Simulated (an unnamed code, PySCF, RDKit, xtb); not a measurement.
# Which structure has the formula SiCNCl?

Task: start from the formula SiCNCl, draw up candidate structures, narrow them down in stages, and characterise the one that lies lowest at 298.15 K.

Plan: many cheap relaxations first (GFN2-xTB), then density-functional screening, relaxation at r2SCAN-D4/def2-SVP, vibrations and a final energy. The numbers are computed, not measured.

7 further runs of the same task are left out: 7 set aside as unsound or not needed.

## (1) Possible bonding patterns

All bonding patterns within simple valence rules are listed by program: one Lewis structure each, at most two rings and one unusual centre or charged pair. O–O, O–halogen and N–halogen bonds and N–N–N chains are not drawn. That gives 4 candidates.

| label | SMILES | spin |
| --- | --- | --- |
| c232 | N#[Si-]=[C+]Cl | singlet |
| c388 | N#C[Si]Cl | singlet |
| c477 | N#C[Si]Cl | triplet |
| c861 | ClC1=[Si]=N1 | singlet |

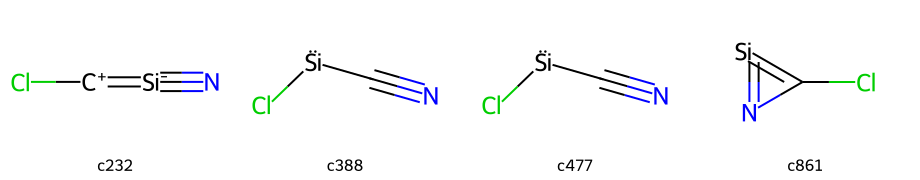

Structural formulas of the candidates.

Candidates are built by distance geometry, with a force field where one applies, in up to four conformers (letters a to d). 7 starts with atoms placed at random are added, to find patterns that the rules miss.

## (2) Cheap relaxation of all starts

All 11 starts are relaxed the same way. One of them, c861a (enumerated, embedded by distance geometry and MMFF94), in full:

Input file start.xyz:

```xyz
4
c861a
C     -0.218855     2.119273    -0.057629
Cl     0.077906     3.762451    -0.509869
N     -0.626466     1.971254     1.169309
Si    -1.683560     1.060578     0.104100
```

Launch:

```sh
$ xtb start.xyz --gfn 2 --opt
```

The program printed (excerpt; [...] marks lines left out):

```text
* xtb version 6.7.1
[...]
          :  # basis functions                  28          :
[...]
          :  # electrons                        20          :
[...]
          :  Hamiltonian                  GFN2-xTB          :
[...]
          :  net charge                          0          :
          :  unpaired electrons                  0          :
[...]
   *** convergence criteria satisfied after 16 iterations ***
[...]
   *** GEOMETRY OPTIMIZATION CONVERGED AFTER 9 ITERATIONS ***
[...]
   *** convergence criteria satisfied after 3 iterations ***
[...]
         ::                     SUMMARY                     ::
         :::::::::::::::::::::::::::::::::::::::::::::::::::::
         :: total energy             -11.228443392373 Eh    ::
         :: gradient norm              0.000775260575 Eh/a0 ::
         :: HOMO-LUMO gap              2.189728124469 eV    ::
         ::.................................................::
         :: SCC energy               -11.296142540962 Eh    ::
         :: -> isotropic ES            0.015153922425 Eh    ::
         :: -> anisotropic ES         -0.003400443807 Eh    ::
         :: -> anisotropic XC         -0.000546609510 Eh    ::
         :: -> dispersion             -0.003011475495 Eh    ::
         :: repulsion energy           0.067699148590 Eh    ::
         :: add. restraining           0.000000000000 Eh    ::
         :: total charge              -0.000000000000 e     ::
         :::::::::::::::::::::::::::::::::::::::::::::::::::::
[...]
        10        2.0000           -0.3425817              -9.3221 (HOMO)
        11                         -0.2621106              -7.1324 (LUMO)
[...]
     #   Z          covCN         q      C6AA      α(0)
     1   6 C        2.681     0.075    26.299     8.392
     2  17 Cl       0.916    -0.149   103.808    15.587
     3   7 N        1.746    -0.326    29.236     8.003
     4  14 Si       1.692     0.400   184.841    28.903
[...]
     #   Z sym  total        # sym  WBO       # sym  WBO       # sym  WBO
 ---------------------------------------------------------------------------
     1   6 C    3.754 --     3 N    1.814     2 Cl   1.018     4 Si   0.922
     2  17 Cl   1.231 --     1 C    1.018     3 N    0.113     4 Si   0.100
     3   7 N    3.045 --     1 C    1.814     4 Si   1.118     2 Cl   0.113
     4  14 Si   2.140 --     3 N    1.118     1 C    0.922     2 Cl   0.100
 ---------------------------------------------------------------------------
[...]
molecular dipole:
                 x           y           z       tot (Debye)
 q only:       -1.046      -1.228      -0.493
   full:       -0.520      -0.450      -0.666       2.433
molecular quadrupole (traceless):
[...]
          | TOTAL ENERGY              -11.228443392373 Eh   |
          | GRADIENT NORM               0.000775260575 Eh/α |
          | HOMO-LUMO GAP               2.189728124469 eV   |
           -------------------------------------------------
[...]
```

## (3) Distinct minima at GFN2-xTB

11 of the 11 relaxations converged; 5 ended on a minimum already found. 6 distinct structures remain:

| label | start | SMILES after | spin | energy (kcal/mol) |
| --- | --- | --- | --- | --- |
| c597 | random and drawn | N#C[Si]Cl | singlet | 0.0 |
| c367 | random | [C][N][Si][Cl] ‡ | singlet | 1.2 |
| c419 | random | [Si][N][C][Cl] ‡ | singlet | 25.6 |
| c653 | random and drawn | [Cl][C]1[N][Si]1 ‡ | singlet | 33.8 |
| c477a | drawn | N#C[Si]Cl | triplet | 42.1 |
| c232a | drawn | [N][Si][C][Cl] ‡ | singlet | 76.3 |

‡ marks the bonded skeleton alone, with all bonds drawn single: no Lewis structure was assigned that passes a check against the bond lengths.

GFN2-xTB has no spin polarisation, so it can't rank spin states and is rough for open shells.

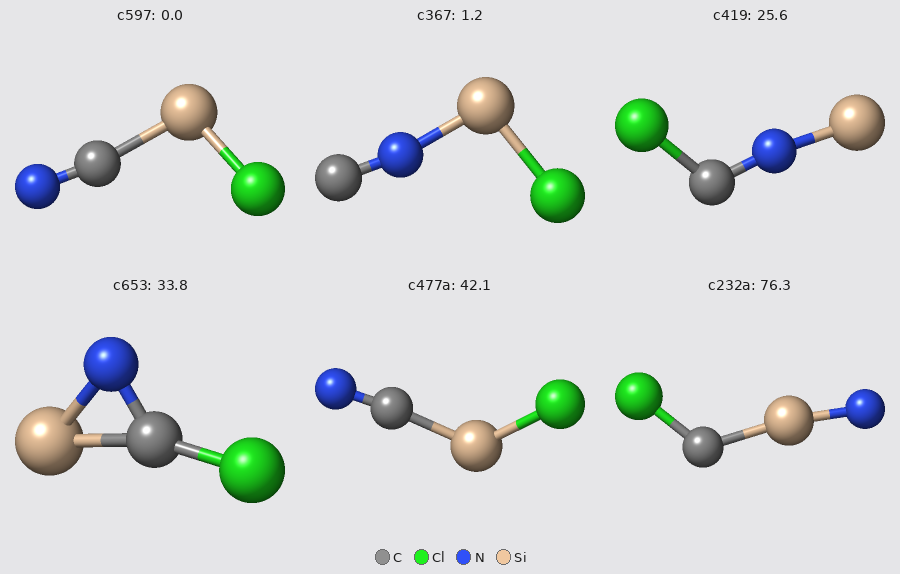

The 6 lowest minima that did not fall apart, with their GFN2-xTB energies in kcal/mol.

## (4) Second filter: single points

A choice of the minima (the low ones first, few conformers of a pattern, up to a cap) and the lowest that fell apart get a single point at r2SCAN-D4/def2-SVP on the tight-binding geometry, and one at HF/STO-3G for comparison. The lowest singlets are also tried as triplets at the same geometry (label ending in t). The first, c597:

Input file input.yaml:

```yaml
basis:
  gaussian:
    orbitals: def2-SVP
crystal:
  periodic: [false, false, false]
  atoms:
    - symbol: C
      position_ang: [0.766865, -0.217458, 0.487460]
    - symbol: Cl
      position_ang: [-1.854042, 0.449149, -0.784475]
    - symbol: N
      position_ang: [1.766358, -0.774258, 0.389890]
    - symbol: Si
      position_ang: [-0.769691, 0.789867, 0.924695]
hamiltonian:
  xc: r2scan
  dispersion: d4
scf:
  lower_state_search: off
```

Launch:

```sh
$ dft run input.yaml --threads 1 --pin off --max-ram 2610MiB --events-out events.jsonl --progress --plain --runs-dir runs
```

The program printed (excerpt; [...] marks lines left out):

```text
Warning: RAYON_NUM_THREADS=1 ignored (pool sized by the plan → 1); use --threads N
Functional definition: r2SCAN
  name "r2SCAN"
[...]
721 factors; their error is unknown
[...]
mean field -22915.20097031 eV, -842.1181031776 hartree, gradient 6.1e-6 eV, S^2 0.000000; 0 other end points of the search recorded, 0 dependent functions left out
reference -22915.20097657 eV, -842.1181034078 hartree; 22, 22 occupied and 42, 42 virtual orbitals, 721 factors
Total energy: -22915.22614745 eV, -842.1190284205 hartree
Checks for a lower state left out: stability, starts, cluster_reference, orbital_swaps, neighbouring_geometries, increment
```

Run time: 2.5 s. Hardware: 1 thread of AMD EPYC (Zen 3), shared host.

Relative energies in kcal/mol, each column from its lowest structure that stays in one piece:

| label | SMILES | spin | GFN2-xTB | HF/STO-3G | r2SCAN-D4/def2-SVP |
| --- | --- | --- | --- | --- | --- |
| c367 | [C][N][Si][Cl] ‡ | singlet | 1.2 | 0.0 | 0.0 |
| c597 | N#C[Si]Cl | singlet | 0.0 | 0.9 | 0.4 |
| c477a | N#C[Si]Cl | triplet | 42.1 | 33.2 | 30.2 |
| c653 | [Cl][C]1[N][Si]1 ‡ | singlet | 33.8 | 62.7 | 36.2 |
| c367t | [C][N][Si][Cl] ‡ | triplet | – | – | 45.7 |
| c419 | [Si][N][C][Cl] ‡ | singlet | 25.6 | 87.0 | 53.0 |
| c653t | [Cl][C]1[N][Si]1 ‡ | triplet | – | – | 88.9 |

‡ marks the bonded skeleton alone, with all bonds drawn single: no Lewis structure was assigned that passes a check against the bond lengths.

## (5) Relaxing the best candidates

3 candidates are relaxed at r2SCAN-D4/def2-SVP (chosen among the lowest in one piece, with other spins of them). The first, c367:

Input file input.yaml:

```yaml
basis:
  gaussian:
    orbitals: def2-SVP
crystal:
  periodic: [false, false, false]
  atoms:
    - {symbol: C, position_ang: [-0.608040, -0.371416, 1.059337]}
    - {symbol: Cl, position_ang: [2.380557, 0.279798, -1.353687]}
    - {symbol: "N", position_ang: [-0.095757, 0.050735, 0.091589]}
    - {symbol: Si, position_ang: [0.398439, 0.782432, -1.421889]}
hamiltonian:
  xc: r2scan
  dispersion: d4
scf:
  lower_state_search: "off"
relax:
  f_tol: 0.003
```

Launch:

```sh
$ dft run input.yaml --threads 1 --pin off --max-ram 2610MiB --events-out events.jsonl --progress --plain --runs-dir runs
```

The program printed (excerpt; [...] marks lines left out):

```text
Warning: RAYON_NUM_THREADS=1 ignored (pool sized by the plan → 1); use --threads N
[...]
Functional definition: r2SCAN
  name "r2SCAN"
[...]
721 factors; their error is unknown
[...]
mean field -22915.21685956 eV, -842.1186870971 hartree, gradient 4.3e-6 eV, S^2 0.000000; 0 other end points of the search recorded, 0 dependent functions left out
[...]
reference -22915.21686652 eV, -842.1186873529 hartree; 22, 22 occupied and 42, 42 virtual orbitals, 721 factors
relax step   1: F+E_penalty+E_count = -22915.24387550 eV  Δ(F+E_penalty+E_count) = +0.000e0 eV  max|allowed force component| = 1.521e0 eV/Å  Δτ_max = 0.0000 Å  (16 SCF iters, accepted)
[...]
relax step   6: F+E_penalty+E_count = -22915.28356971 eV  Δ(F+E_penalty+E_count) = -2.972e-4 eV  max|allowed force component| = 9.151e-3 eV/Å  Δτ_max = 0.0143 Å  (21 SCF iters, accepted)
[...]
relax step   7: F+E_penalty+E_count = -22915.28357243 eV  Δ(F+E_penalty+E_count) = -2.715e-6 eV  max|allowed force component| = 5.909e-4 eV/Å  Δτ_max = 0.0004 Å  (13 SCF iters, accepted)
Total energy: -22915.28357940 eV, -842.1211390058 hartree
Atom 0 at    -0.643644    -0.373878     1.078730 Å, force     0.000321     0.000276    -0.000591 eV/Å
Atom 1 at     2.420612     0.286214    -1.381886 Å, force    -0.000145    -0.000022     0.000104 eV/Å
Atom 2 at    -0.094677     0.041625     0.107237 Å, force    -0.000130    -0.000262     0.000463 eV/Å
Atom 3 at     0.392907     0.787588    -1.428731 Å, force    -0.000046     0.000008     0.000024 eV/Å
Dipole moment:     0.059546     0.208622    -0.397401 e Å
Checks for a lower state left out: stability, starts, cluster_reference, orbital_swaps, neighbouring_geometries, increment
```

It took 25 s on 1 thread of AMD EPYC (Zen 3), shared host.

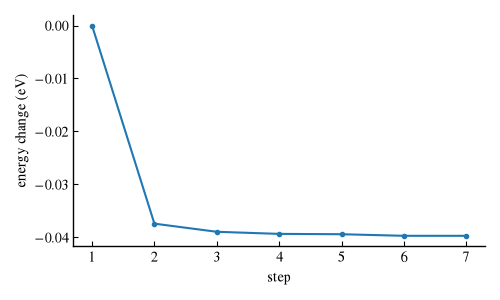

Energy along the run, all evaluated steps.

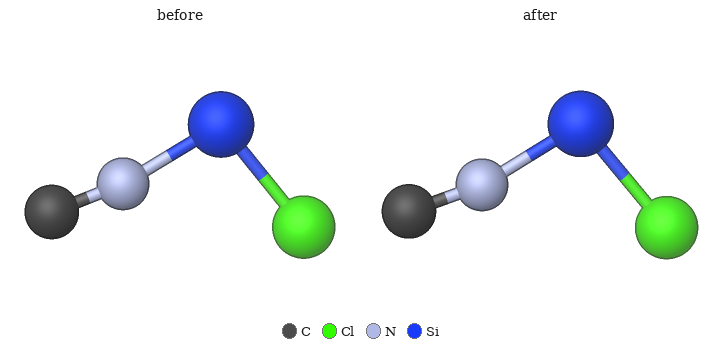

Before and after, at one scale.

After the run. Bond lengths: C1–N3 1.191 Å, Cl2–Si4 2.089 Å, N3–Si4 1.776 Å. Angles: C1–N3–Si4 168.2°, Cl2–Si4–N3 98.4°.

## (6) Ranking at r2SCAN-D4/def2-SVP

| label | spin | r2SCAN-D4/def2-SVP (kcal/mol) | r2SCAN-D4/def2-SVP, relaxed (kcal/mol) | time |
| --- | --- | --- | --- | --- |
| c367 | singlet | 0.0 | 0.0 | 25 s |
| c597 | singlet | 0.4 | 0.4 | 25 s |
| c477a | triplet | 30.2 | 30.4 | 89 s |

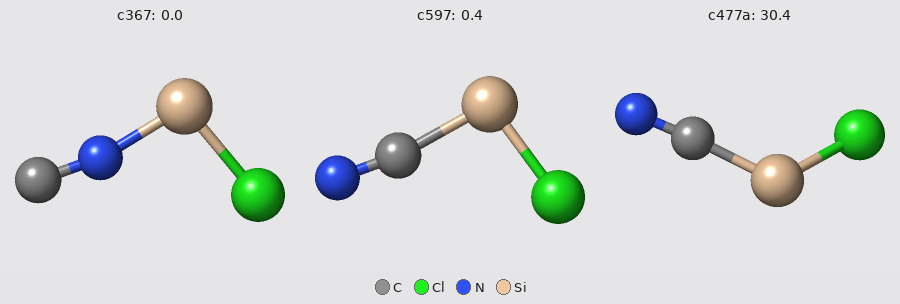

The relaxed structures, with energies at r2SCAN-D4/def2-SVP in kcal/mol.

## (7) Are they minima? Harmonic frequencies

The lowest few in one piece go on as finalists. Harmonic vibrations at r2SCAN-D4/def2-SVP test each finalist and give the zero-point energy and the thermal terms. The first, c367:

Input file input.yaml:

```yaml
crystal:
  periodic: [false, false, false]
  atoms:
    - {symbol: C, position_ang: [-0.643644, -0.373878, 1.078730]}
    - {symbol: Cl, position_ang: [2.420612, 0.286214, -1.381886]}
    - {symbol: "N", position_ang: [-0.094677, 0.041625, 0.107237]}
    - {symbol: Si, position_ang: [0.392907, 0.787588, -1.428731]}
basis:
  gaussian: {orbitals: def2-SVP}
hamiltonian: {xc: {name: r2SCAN}, dispersion: d4}
scf: {lower_state_search: "off"}
phonons: {}
```

Launch:

```sh
$ dft run input.yaml --threads 1 --pin off --max-ram 2610MiB --events-out events.jsonl --progress --plain --runs-dir runs
```

The program printed (excerpt; [...] marks lines left out):

```text
Warning: RAYON_NUM_THREADS=1 ignored (pool sized by the plan → 1); use --threads N
Functional definition: r2SCAN
  name "r2SCAN"
[...]
721 factors; their error is unknown
[...]
mean field -22915.25673353 eV, -842.1201524383 hartree, gradient 5.9e-6 eV, S^2 0.000000; 0 other end points of the search recorded, 0 dependent functions left out
[...]
reference -22915.25674051 eV, -842.1201526947 hartree; 22, 22 occupied and 42, 42 virtual orbitals, 721 factors
[...]
721 factors; their error is unknown
mean field -22915.25666312 eV, -842.1201498509 hartree, gradient 6.5e-7 eV, S^2 0.000000; 0 other end points of the search recorded, 0 dependent functions left out
[...]
reference -22915.25667010 eV, -842.1201501074 hartree; 22, 22 occupied and 42, 42 virtual orbitals, 721 factors
[...]
721 factors; their error is unknown
[...]
721 factors; their error is unknown
mean field -22915.25668473 eV, -842.1201506449 hartree, gradient 8.4e-7 eV, S^2 0.000000; 0 other end points of the search recorded, 0 dependent functions left out
[...]
reference -22915.25669171 eV, -842.1201509014 hartree; 22, 22 occupied and 42, 42 virtual orbitals, 721 factors
Total energy: -22915.28358223 eV, -842.1211391100 hartree
Atom 0 at    -0.643644    -0.373878     1.078730 Å, force     0.000298     0.000265    -0.000561 eV/Å
Atom 1 at     2.420612     0.286214    -1.381886 Å, force    -0.000203    -0.000012     0.000111 eV/Å
Atom 2 at    -0.094677     0.041625     0.107237 Å, force    -0.000091    -0.000251     0.000428 eV/Å
Atom 3 at     0.392907     0.787588    -1.428731 Å, force    -0.000004    -0.000001     0.000022 eV/Å
Dipole moment:     0.059545     0.208622    -0.397400 e Å
Vibrations: 125.73 167.14 321.38 536.12 635.22 2107.08 cm⁻¹, zero-point energy 0.241314 eV
Checks for a lower state left out: stability, starts, cluster_reference, orbital_swaps, neighbouring_geometries, increment
```

Run time: 82 s. Hardware: 1 thread of AMD EPYC (Zen 3), shared host.

## (8) Thermal terms of the finalists

At 298.15 K and 1 atm, ideal gas, rigid rotor and harmonic oscillator:

| label | SMILES | spin | point group | lowest mode (cm⁻¹) | zero-point (kcal/mol) | G − E (kcal/mol) |
| --- | --- | --- | --- | --- | --- | --- |
| c367 | [C][N][Si][Cl] ‡ | singlet | Cs | 126 | 5.6 | -12.5 |
| c597 | N#C[Si]Cl | singlet | Cs | 120 | 5.8 | -12.4 |
| c477a | N#C[Si]Cl | triplet | Cs | 117 | 5.9 | -12.6 |

‡ marks the bonded skeleton alone, with all bonds drawn single: no Lewis structure was assigned that passes a check against the bond lengths.

## (9) Energies at the top level

Each finalist gets a single point at CCSD(T)/def2-TZVPP.

c367, CCSD(T)/def2-TZVPP:

Input file input.yaml:

```yaml
crystal:
  periodic: [false, false, false]
  atoms:
    - symbol: C
      position_ang: [-0.643644, -0.373878, 1.078730]
    - symbol: Cl
      position_ang: [2.420612, 0.286214, -1.381886]
    - symbol: N
      position_ang: [-0.094677, 0.041625, 0.107237]
    - symbol: Si
      position_ang: [0.392907, 0.787588, -1.428731]
basis:
  gaussian: {orbitals: def2-TZVPP}
correlation: {method: ccsd_t, frozen_orbitals: {"N": 1, Si: 5, C: 1, Cl: 5}}
```

Launch:

```sh
$ dft run input.yaml --threads 1 --pin off --max-ram 2610MiB --events-out events.jsonl --progress --plain --runs-dir runs
```

The program printed (excerpt; [...] marks lines left out):

```text
Warning: RAYON_NUM_THREADS=1 ignored (pool sized by the plan → 1); use --threads N
Functional definition: HF
  name "HF"
[...]
895 factors; integrals over basis functions are off by at most 6.7e-4 eV
[...]
mean field -22879.97551328 eV, -840.8235915085 hartree, gradient 2.9e-6 eV, S^2 0.000000; 0 other end points of the search recorded, 0 dependent functions left out; unrestricted orbitals would lower it
12 core orbitals not correlated: weight in the atoms' cores, before any rotation towards them, 1.000 or more for the frozen orbitals, at most 0.000 for the correlated occupied ones
reference -22879.97551328 eV, -840.8235915085 hartree; 10, 10 occupied and 124, 124 virtual orbitals, 895 factors
second order -16.24654432 eV of doubles, -0.00000000 eV of singles
cycle   1  -16.43449685 eV  change   -1.9e-1 eV  update   1.1e-1
[...]
cycle  11  -17.06904665 eV  change    2.4e-6 eV  update   7.1e-6
perturbative correction -0.89889607 eV, -0.0330338215 hartree
Total energy: -22897.94345601 eV, -841.4839012247 hartree
```

It took 54 s on 1 thread of AMD EPYC (Zen 3), shared host; peak memory 0.84 GiB.

## (10) c597 at CCSD(T)/def2-TZVPP

Input file input.yaml:

```yaml
crystal:
  periodic: [false, false, false]
  atoms:
    - {symbol: C, position_ang: [0.759889, -0.210390, 0.493590]}
    - {symbol: Cl, position_ang: [-1.847964, 0.436987, -0.801861]}
    - {symbol: N, position_ang: [1.771435, -0.785054, 0.374519]}
    - {symbol: Si, position_ang: [-0.773870, 0.805757, 0.951322]}
basis:
  gaussian: {orbitals: def2-TZVPP}
correlation: {method: ccsd_t, frozen_orbitals: {"N": 1, Si: 5, C: 1, Cl: 5}}
```

Launch:

```sh
$ dft run input.yaml --threads 1 --pin off --max-ram 2610MiB --events-out events.jsonl --progress --plain --runs-dir runs
```

The program printed (excerpt; [...] marks lines left out):

```text
Warning: RAYON_NUM_THREADS=1 ignored (pool sized by the plan → 1); use --threads N
Functional definition: HF
  name "HF"
[...]
898 factors; integrals over basis functions are off by at most 8.7e-4 eV
[...]
mean field -22879.59551518 eV, -840.8096268360 hartree, gradient 1.7e-6 eV, S^2 0.000000; 1 other end points of the search recorded, 0 dependent functions left out; unrestricted orbitals would lower it
12 core orbitals not correlated: weight in the atoms' cores, before any rotation towards them, 1.000 or more for the frozen orbitals, at most 0.000 for the correlated occupied ones
reference -22879.59551518 eV, -840.8096268360 hartree; 10, 10 occupied and 124, 124 virtual orbitals, 898 factors
second order -16.73043109 eV of doubles, -0.00000000 eV of singles
cycle   1  -16.70267307 eV  change    2.8e-2 eV  update   1.2e-1
[...]
cycle  11  -17.39386818 eV  change    4.4e-6 eV  update   7.1e-6
perturbative correction -0.93029299 eV, -0.0341876368 hartree
Total energy: -22897.91967635 eV, -841.4830273384 hartree
```

It took 54 s on 1 thread of AMD EPYC (Zen 3), shared host; peak memory 0.84 GiB.

For c367, c597 the log finds that unrestricted Hartree-Fock orbitals lie lower, a sign to watch the closed-shell reference there.

## (11) Free energies and the winner

Energies in kcal/mol from c367; G adds the thermal terms to the CCSD(T)/def2-TZVPP energy. The columns left of the relaxed level are at the tight-binding geometries.

| label | SMILES | spin | HF/STO-3G | r2SCAN-D4/def2-SVP | r2SCAN-D4/def2-SVP, relaxed | HF/def2-TZVPP | MP2/def2-TZVPP | CCSD(T)/def2-TZVPP | G | share at equilibrium | T1 |
| --- | --- | --- | --- | --- | --- | --- | --- | --- | --- | --- | --- |
| c367 | [C][N][Si][Cl] ‡ | singlet | 0.0 | 0.0 | 0.0 | 0.0 | 0.0 | 0.0 | 0.0 | 77.2 % | 0.016 |
| c597 | N#C[Si]Cl | singlet | 0.9 | 0.4 | 0.4 | 8.8 | -2.4 | 0.5 | 0.7 | 22.8 % | 0.015 |
| c477a | N#C[Si]Cl | triplet | 33.2 | 30.2 | 30.4 | 30.7 | 45.6 | 41.0 | 40.9 | < 0.1 % | 0.037 |

‡ marks the bonded skeleton alone, with all bonds drawn single: no Lewis structure was assigned that passes a check against the bond lengths.

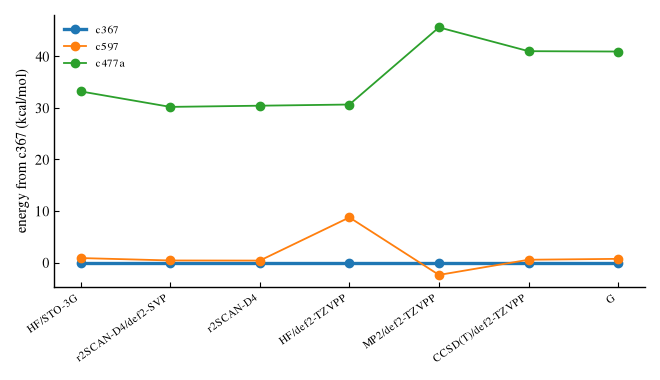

The finalists at each level, measured from c367.

Lowest found: c367, `[C][N][Si][Cl]` ‡, a singlet of point group Cs. Bond lengths: C1–N3 1.191 Å, Cl2–Si4 2.089 Å, N3–Si4 1.776 Å. Angles: C1–N3–Si4 168.2°, Cl2–Si4–N3 98.4°.

```xyz
4

C    -0.6436   -0.3739    1.0787
Cl    2.4206    0.2862   -1.3819
N    -0.0947    0.0416    0.1072
Si    0.3929    0.7876   -1.4287
```

‡ marks the bonded skeleton alone, with all bonds drawn single: no Lewis structure was assigned that passes a check against the bond lengths.

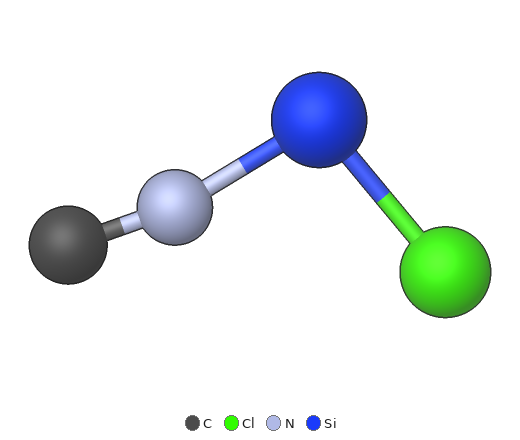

The lowest structure found, seen from a chosen angle (carbon dark grey, chlorine green, nitrogen light blue, silicon blue).

## (12) Density, orbitals and dipole (PBE0/def2-TZVPD)

Input file input.yaml:

```yaml
crystal:
  periodic: [false, false, false]
  atoms:
    - {symbol: C, position_ang: [-0.643644, -0.373878, 1.078730]}
    - {symbol: Cl, position_ang: [2.420612, 0.286214, -1.381886]}
    - {symbol: "N", position_ang: [-0.094677, 0.041625, 0.107237]}
    - {symbol: Si, position_ang: [0.392907, 0.787588, -1.428731]}
basis:
  gaussian:
    orbitals: def2-TZVPD
total_charge: 0
hamiltonian:
  xc: pbe0
output: {forces: true, orbitals: {seedname: orbitals}}
```

Launch:

```sh
$ dft run input.yaml --threads 1 --pin off --max-ram 2610MiB --events-out events.jsonl --progress --plain --runs-dir runs
```

The program printed (excerpt; [...] marks lines left out):

```text
Warning: RAYON_NUM_THREADS=1 ignored (pool sized by the plan → 1); use --threads N
Functional definition: PBE0
  name "PBE0"
[...]
957 factors; their error is unknown
[...]
mean field -22917.88473578 eV, -842.2167297397 hartree, gradient 3.7e-5 eV, S^2 0.000000; 0 other end points of the search recorded, 0 dependent functions left out
[...]
reference -22917.88477466 eV, -842.2167311686 hartree; 22, 22 occupied and 141, 141 virtual orbitals, 957 factors
Total energy: -22917.88477466 eV, -842.2167311686 hartree
Atom 0 at    -0.643644    -0.373878     1.078730 Å, force     0.575886     0.466615    -1.073990 eV/Å
Atom 1 at     2.420612     0.286214    -1.381886 Å, force    -0.321625     0.077869    -0.004469 eV/Å
Atom 2 at    -0.094677     0.041625     0.107237 Å, force    -0.449265    -0.314392     0.749194 eV/Å
Atom 3 at     0.392907     0.787588    -1.428731 Å, force     0.195004    -0.230092     0.329264 eV/Å
Dipole moment:     0.035459     0.216667    -0.401688 e Å
```

It took 12 s on 1 thread of AMD EPYC (Zen 3), shared host.

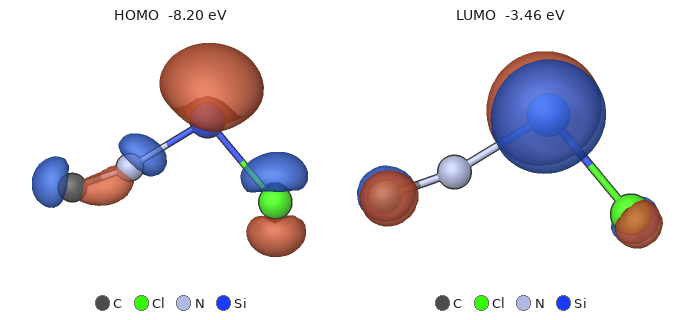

Frontier orbitals of this run, surfaces at ±0.2 Å^-3/2.

(Part 1 of 2 ends here.)
